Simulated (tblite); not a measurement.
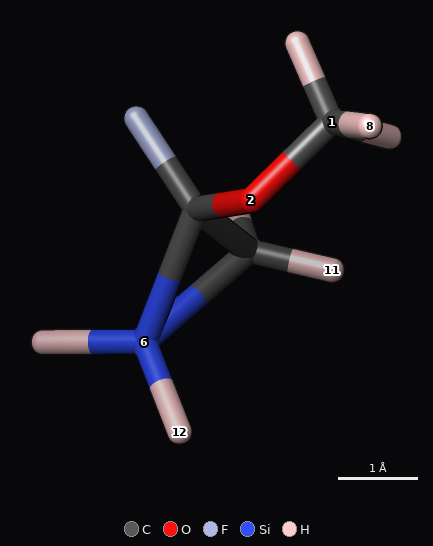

Figure 1. The structure as given in the input (stick view, seen at a tilt; atoms are numbered from 1 in the order of the input). Bond lengths as drawn: C–C 1.53 Å, C–F 1.39 Å, C–H 1.08 to 1.09 Å, C–O 1.37 to 1.42 Å, C–Si 1.89 to 1.90 Å and H–Si 1.45 Å.

# Molecular dynamics, with input and output: C₃H₇FOSi (part 1 of 3)

C₃H₇FOSi, SMILES CO[C@@]1(F)C[SiH2]1, computed with GFN2-xTB Langevin dynamics, gas phase (tblite 0.8.0).

It belongs to a series of runs on one base structure; here: constitutional isomer.

The input
```
{"job": {"kind": "md", "xc": "GFN2-xTB", "basis": "xTB", "temperature": 200, "steps": 2000, "every": 50}, "charge": 0, "multiplicity": 1}
C      1.975984     0.465202     0.098856
O      0.852266     0.079008     0.882190
C     -0.363441     0.354734     0.324480
F     -0.569238     1.728607     0.227888
C     -0.825633    -0.401932    -0.926165
Si    -1.839652    -0.796378     0.622569
H      1.964076    -0.030418    -0.876547
H      2.854701     0.156617     0.660280
H      1.989719     1.548346    -0.047598
H     -1.237758     0.223602    -1.706313
H     -0.116896    -1.120499    -1.315741
H     -1.547288    -2.036594     1.309947
H     -3.141229    -0.169807     0.728427
```

The first line tells a small driver script what to run in tblite; the rest is the geometry in Å.

Run on 1 CPU thread, shared host.

Launch command:
```bash
OMP_NUM_THREADS=1 python <driver script> task.json out
```

Log
```
t/fs     T/K      E/eV
    0.0   166.7   -556.80047
   25.0    97.0   -556.61292
   50.0   124.5   -556.55847
   75.0   173.8   -556.48460
  100.0   252.9   -556.62593
  125.0   158.8   -556.48717
  150.0   228.3   -556.47289
  175.0   178.8   -556.38463
  200.0   267.2   -556.53171
  225.0   323.8   -556.60922
  250.0   252.7   -556.41639
  275.0   221.3   -556.46748
  300.0   227.4   -556.42368
  325.0   202.9   -556.51940
  350.0   351.5   -556.52173
  375.0   245.0   -556.33042
  400.0   308.7   -556.35561
  425.0   258.7   -556.31031
  450.0   289.8   -556.23417
  475.0   325.6   -556.32195
  500.0   288.2   -556.17775
  525.0   235.9   -556.36974
  550.0   279.2   -556.42673
  575.0   274.1   -556.31493
  600.0   277.0   -556.45308
  625.0   271.2   -556.42226
  650.0   241.7   -556.34045
  675.0   206.8   -556.44937
  700.0   184.1   -556.30686
  725.0   340.3   -556.47727
  750.0   246.3   -556.24445
  775.0   351.3   -556.48547
  800.0   280.8   -556.37616
  825.0   254.1   -556.39469
  850.0   240.2   -556.37807
  875.0   276.0   -556.40448
  900.0   193.7   -556.29286
  925.0   342.3   -556.56315
  950.0   159.7   -556.35797
  975.0   234.4   -556.52057
 1000.0   203.6   -556.46923
```

Trajectory as extended XYZ (Å, eV, eV/Å), 41 frames, from step=0 to step=40
```
13
Properties=species:S:1:pos:R:3:forces:R:3 step=0 time_fs=0.0 energy=-556.80047 temperature=166.7
C     1.9760    0.4652    0.0989   -0.0002   0.0014  -0.0041
O     0.8523    0.0790    0.8822   -0.0020  -0.0020  -0.0028
C    -0.3634    0.3547    0.3245   -0.0029   0.0009  -0.0025
F    -0.5692    1.7286    0.2279    0.0069   0.0001   0.0047
C    -0.8256   -0.4019   -0.9262    0.0027  -0.0009  -0.0002
Si   -1.8397   -0.7964    0.6226    0.0005   0.0014  -0.0017
H     1.9641   -0.0304   -0.8765    0.0004  -0.0028   0.0030
H     2.8547    0.1566    0.6603   -0.0034   0.0044  -0.0053
H     1.9897    1.5483   -0.0476   -0.0021  -0.0016   0.0035
H    -1.2378    0.2236   -1.7063    0.0028  -0.0003   0.0039
H    -0.1169   -1.1205   -1.3157    0.0014   0.0003   0.0003
H    -1.5473   -2.0366    1.3099   -0.0014   0.0013   0.0027
H    -3.1412   -0.1698    0.7284   -0.0026  -0.0021  -0.0014
13
Properties=species:S:1:pos:R:3:forces:R:3 step=1 time_fs=25.0 energy=-556.61292 temperature=97.0
C     1.9565    0.3689    0.0447    0.4604   0.2580  -0.6333
O     0.8442    0.1424    0.8943   -0.1764  -0.8404  -0.3872
C    -0.3863    0.3782    0.3362    0.2158   0.7490   0.1747
F    -0.5764    1.7694    0.2395   -0.1436  -0.1962   0.0069
C    -0.8500   -0.3761   -0.9150    1.0157  -0.1545  -0.1080
Si   -1.8017   -0.8331    0.6223   -0.0657  -0.7839   1.1059
H     1.9282   -0.1402   -0.9657   -0.2703   0.2028   1.0391
H     2.8677    0.0250    0.5733   -0.6133   0.3079  -0.1994
H     1.9763    1.4511   -0.1508    0.4260  -0.1412  -0.0251
H    -1.3136    0.2265   -1.6688   -0.1936   0.2495  -0.2144
H    -0.0308   -0.9521   -1.3296   -0.2497  -0.3214  -0.1156
H    -1.5276   -1.9980    1.5253   -0.0835   0.6066  -0.6606
H    -3.0966   -0.2133    0.6763   -0.3219   0.0639   0.0169
13
Properties=species:S:1:pos:R:3:forces:R:3 step=2 time_fs=50.0 energy=-556.55847 temperature=124.5
C     1.9540    0.3241    0.0394    0.2287   0.0198  -0.4217
O     0.8287    0.1703    0.8840   -0.1587  -0.7467  -0.1066
C    -0.3809    0.3982    0.3131   -0.2854   0.8816   0.5508
F    -0.6135    1.7966    0.2808   -0.0918  -0.4568  -0.1485
C    -0.8141   -0.3401   -0.9239   -0.5711   0.4840  -0.8562
Si   -1.7929   -0.8422    0.6311    1.3076  -0.7731  -0.2826
H     1.8610   -0.1079   -0.9890   -0.2625   0.1273   0.7730
H     2.7621   -0.1978    0.5581    0.0390   0.3450  -0.1208
H     2.1154    1.3970   -0.0703    0.4697   0.0380  -0.0536
H    -1.1835    0.2823   -1.7645    0.0325  -0.3447   0.7699
H    -0.0720   -1.0112   -1.3002    0.3097  -0.4162  -0.1595
H    -1.2019   -2.1172    1.1110   -0.2810   0.4801  -0.0234
H    -3.1911   -0.6842    0.7372   -0.7367   0.3616   0.0792
13
Properties=species:S:1:pos:R:3:forces:R:3 step=3 time_fs=75.0 energy=-556.48460 temperature=173.8
C     2.0198    0.3097    0.1179    0.2379  -0.8627   0.8400
O     0.8469    0.1407    0.9203   -0.7674   0.3741  -0.9923
C    -0.3943    0.4050    0.3317    1.1354   0.3051  -0.2700
F    -0.6902    1.7737    0.2650    0.3485  -0.2650   0.2162
C    -0.8283   -0.2831   -0.9731    0.0192  -1.1904   0.2482
Si   -1.7675   -0.8477    0.5836   -0.0597   0.4102  -0.1797
H     1.9453   -0.1701   -0.8406   -0.4775  -0.0080  -0.7175
H     2.7744   -0.3106    0.6390   -0.0650   0.7124   0.0660
H     2.3153    1.3472    0.0022    0.0146   0.0959   0.1418
H    -1.4177    0.2540   -1.6723   -0.3226   0.9572  -0.2079
H    -0.1896   -0.9317   -1.5772    0.2427   0.0946   0.6662
H    -1.4026   -2.0268    1.2835    0.1498  -0.5767   0.2476
H    -2.9662   -0.1227    0.8988   -0.4558  -0.0469  -0.0587
13
Properties=species:S:1:pos:R:3:forces:R:3 step=4 time_fs=100.0 energy=-556.62593 temperature=252.9
C     2.0714    0.3485    0.1788   -0.0214  -0.6217   1.2076
O     0.8455    0.0930    0.8951   -0.2289   0.6361  -0.3393
C    -0.3761    0.3973    0.3229    0.5392  -0.1997  -0.0647
F    -0.6893    1.7473    0.2940    0.3837   0.1694   0.2771
C    -0.8290   -0.2749   -0.9709    0.5064  -0.5653  -0.4189
Si   -1.8016   -0.8207    0.5572   -0.5091   0.0993  -0.3033
H     2.0767   -0.1589   -0.7611   -0.1835   0.0018  -0.8892
H     2.8109   -0.1744    0.7989   -0.0055   0.1981   0.0062
H     2.3650    1.3930    0.1157   -0.3939   0.1259  -0.1256
H    -1.2222    0.3764   -1.7336   -0.2495   0.2542   0.1007
H    -0.1005   -0.9330   -1.4540   -0.1260   0.0383   0.3580
H    -1.5991   -2.1539    1.0538    0.1800  -0.1597   0.1383
H    -3.1405   -0.2576    0.6430    0.1086   0.0233   0.0533
13
Properties=species:S:1:pos:R:3:forces:R:3 step=5 time_fs=125.0 energy=-556.48717 temperature=158.8
C     2.0212    0.4070    0.2469   -0.1465   0.4197  -0.4821
O     0.8150    0.0742    0.9140    0.1548  -0.2119   0.2465
C    -0.3478    0.3530    0.2692   -0.0240   0.5308   1.8555
F    -0.6246    1.7295    0.3857    0.1406  -0.2022  -0.5927
C    -0.7447   -0.3385   -0.9673   -1.1079   2.1738  -2.4757
Si   -1.8599   -0.7938    0.4773    0.2664  -0.4788   0.1175
H     2.1272   -0.1228   -0.7102   -0.2626   0.3713  -0.0593
H     2.8005    0.0487    0.8695    0.7314  -0.3631   0.7718
H     2.1566    1.5018    0.1537   -0.2841  -0.4211  -0.2672
H    -1.0679    0.4704   -1.7406    0.1900  -1.5547   1.0633
H    -0.0444   -0.9841   -1.4285    0.5842  -0.5314  -0.1734
H    -1.4645   -2.0624    1.0924   -0.2303   0.2317  -0.1221
H    -3.1997   -0.2643    0.3867   -0.0122   0.0357   0.1179
13
Properties=species:S:1:pos:R:3:forces:R:3 step=6 time_fs=150.0 energy=-556.47289 temperature=228.3
C     1.9574    0.5050    0.2952    0.5421   0.8939  -0.0781
O     0.8037    0.0117    0.9735   -0.1099   0.1614  -0.7346
C    -0.4134    0.3671    0.3722    1.4410  -0.7154  -0.2458
F    -0.5738    1.7221    0.3887   -0.1562   0.4076  -0.0247
C    -0.7337   -0.2951   -1.0115    0.0479   1.7369  -1.0744
Si   -1.8293   -0.8550    0.3832   -0.7888   0.0877   0.8417
H     2.1647    0.0854   -0.7086   -0.5443  -0.0799   0.3771
H     2.8629    0.3352    0.8915   -0.4654  -0.3172   0.1901
H     1.8996    1.6110    0.1931   -0.1852  -0.4511  -0.0778
H    -1.0696    0.4647   -1.8124    0.2720  -1.2680   1.2868
H     0.0527   -0.9074   -1.4129    0.1512  -0.2087  -0.0176
H    -1.7497   -1.9537    1.3260    0.1484  -0.1956  -0.2935
H    -3.0313   -0.0619    0.5104   -0.3528  -0.0517  -0.1494
13
Properties=species:S:1:pos:R:3:forces:R:3 step=7 time_fs=175.0 energy=-556.38463 temperature=178.8
C     1.8916    0.5817    0.3207    1.5208  -1.5833  -1.0427
O     0.7979    0.0309    0.9807   -0.7383   0.1851   0.4506
C    -0.3852    0.3455    0.3538    0.0464   0.2173  -0.0519
F    -0.5571    1.7432    0.3626   -0.2607  -0.4501   0.1398
C    -0.6344   -0.2696   -0.9959    0.0050  -2.0614   1.1851
Si   -1.8682   -0.8854    0.4211    1.4815   0.9690  -1.3348
H     2.0605    0.0729   -0.6662   -0.0727  -0.0595   0.5056
H     2.7900    0.3990    0.9262   -0.3524   0.1558  -0.0142
H     1.8086    1.5967    0.0451   -0.3161   1.3861   0.2735
H    -0.9848    0.3229   -1.7611   -0.6616   1.4039  -1.2545
H     0.1419   -0.9550   -1.3852   -0.4272   0.3903   0.4796
H    -1.3763   -2.1959    0.6387    0.0205  -0.7342   0.5355
H    -3.2380   -0.5042    0.2592   -0.2453   0.1812   0.1284
13
Properties=species:S:1:pos:R:3:forces:R:3 step=8 time_fs=200.0 energy=-556.53171 temperature=267.2
C     1.8857    0.6233    0.3162    1.7297  -2.4058   0.1390
O     0.7845    0.1005    1.0144    0.3476  -0.2684   0.3198
C    -0.3741    0.3230    0.3748   -0.4249   0.3288  -0.1427
F    -0.6206    1.6938    0.4037   -0.3955   0.2592  -0.0728
C    -0.6966   -0.2594   -1.0092    0.1761  -0.1436  -0.0763
Si   -1.7815   -0.9227    0.3494   -1.5877   0.2732   0.8650
H     2.1226   -0.0387   -0.5480    0.0251  -0.0271   0.2973
H     2.7515    0.5694    1.0107   -0.5328   0.3138  -0.4124
H     1.7444    1.5562   -0.1162   -0.3934   1.9603  -0.1790
H    -1.0897    0.4671   -1.6820   -0.3282   0.4141  -0.3575
H     0.0035   -0.8851   -1.5169    0.5781  -0.2542  -0.0287
H    -1.5818   -2.1492    1.1031    0.0671   0.0341  -0.2382
H    -3.1248   -0.2491    0.4573    0.7388  -0.4844  -0.1134
13
Properties=species:S:1:pos:R:3:forces:R:3 step=9 time_fs=225.0 energy=-556.60922 temperature=323.8
C     1.9633    0.6424    0.2652   -0.8152  -0.4192  -1.1179
O     0.8326    0.1511    1.0077   -0.0002  -0.0567  -0.3374
C    -0.3833    0.3285    0.3819    0.3100   0.4140   0.6437
F    -0.7629    1.6688    0.4976   -0.0382   0.1087  -0.0105
C    -0.6436   -0.2296   -1.0059    0.3272   0.1717  -0.6152
Si   -1.7744   -0.9563    0.3248   -0.6832  -0.2412   0.2728
H     2.1248   -0.0094   -0.6316    0.0388   0.1881   0.5414
H     2.8418    0.5647    0.8994   -0.2396   0.4144   0.0216
H     1.7046    1.6351   -0.1600    0.5673  -0.2287   0.6564
H    -1.0701    0.4938   -1.7130    0.2303  -0.2929   0.2644
H     0.2593   -0.6998   -1.4131   -0.6243  -0.1470  -0.0247
H    -1.5468   -2.3024    0.8652    0.0363   0.3609  -0.1788
H    -3.1794   -0.4223    0.4075    0.8908  -0.2722  -0.1157
13
Properties=species:S:1:pos:R:3:forces:R:3 step=10 time_fs=250.0 energy=-556.41639 temperature=252.7
C     2.0337    0.6269    0.2664   -2.5540   0.8070  -0.8866
O     0.8212    0.1864    1.0049    0.6852  -0.0543  -0.5341
C    -0.3871    0.3530    0.3791    0.1059  -0.3018   0.2219
F    -0.8457    1.6631    0.5729    0.1344  -0.1937  -0.3789
C    -0.6098   -0.2431   -1.0226   -0.0338   1.3356   0.5047
Si   -1.7840   -0.9652    0.2954    0.7135   0.3583  -0.6013
H     2.2492   -0.0389   -0.5918   -0.1610   0.2187   0.4710
H     2.8056    0.6011    0.9892    0.6144   0.1927   0.4654
H     1.7751    1.6705   -0.1366    0.7613  -1.2382   0.5833
H    -0.7403    0.5352   -1.7814   -0.3469  -0.5208   0.1411
H     0.2357   -0.8572   -1.2279    0.3814  -0.4174  -0.4472
H    -1.2467   -2.2918    0.5168   -0.2836  -0.1215   0.2474
H    -3.1434   -0.4936    0.1544   -0.0168  -0.0647   0.2132
13
Properties=species:S:1:pos:R:3:forces:R:3 step=11 time_fs=275.0 energy=-556.46748 temperature=221.3
C     1.9992    0.5629    0.3258    0.2980  -0.0148   0.3540
O     0.8279    0.1885    0.9927   -0.4951  -0.5365   1.3244
C    -0.3555    0.3596    0.3999   -0.9056  -0.6318  -0.6816
F    -0.8930    1.6505    0.5578    0.4885   0.0698  -0.1877
C    -0.6049   -0.1986   -1.0200    0.7237   0.0071  -0.2778
Si   -1.7365   -0.9575    0.2412    0.0230   0.4453   0.5977
H     2.2727   -0.2196   -0.3879    0.2311   0.1943  -0.1066
H     2.7086    0.6167    1.1631    0.2190   0.1456  -0.6009
H     1.8317    1.5210   -0.1456    0.3911   0.3056  -0.2909
H    -1.0540    0.5312   -1.6511   -0.1971   0.3803  -0.6062
H     0.2153   -0.7336   -1.5265   -0.4423   0.3093   0.4561
H    -1.6410   -2.1847    0.9320    0.2860  -0.8689   0.1770
H    -2.9552   -0.2573    0.4923   -0.6204   0.1947  -0.1574
13
Properties=species:S:1:pos:R:3:forces:R:3 step=12 time_fs=300.0 energy=-556.42368 temperature=227.4
C     1.9703    0.5102    0.3581    1.6184  -0.9599   0.3791
O     0.8237    0.1782    1.0277   -1.9975  -0.4587   0.9626
C    -0.3635    0.3799    0.3537   -0.2454  -0.5364  -0.0331
F    -0.8243    1.6610    0.4915    0.0714   0.7558   0.2777
C    -0.6452   -0.1386   -1.0425    0.7810  -1.3349  -0.0373
Si   -1.7474   -0.9440    0.3186   -0.1998   0.0470  -1.0887
H     2.0927   -0.1802   -0.4718    0.4624  -0.1087  -0.3403
H     2.8079    0.3916    1.0960   -0.6220   0.0715  -0.6877
H     1.9314    1.4989    0.0086    0.1515   1.5175  -0.5693
H    -1.0728    0.5425   -1.7489    0.0271   0.3905  -0.0462
H     0.1812   -0.7331   -1.5043   -0.7441   0.5546   0.4271
H    -1.3972   -2.3470    0.3980    0.0631   0.0064   0.3284
H    -3.1734   -0.6384    0.0334    0.6341   0.0554   0.4279
```

Run time: the tblite run behind this (13 atoms in its input) needed 9.9 s of wall time on one thread (processor not recorded).
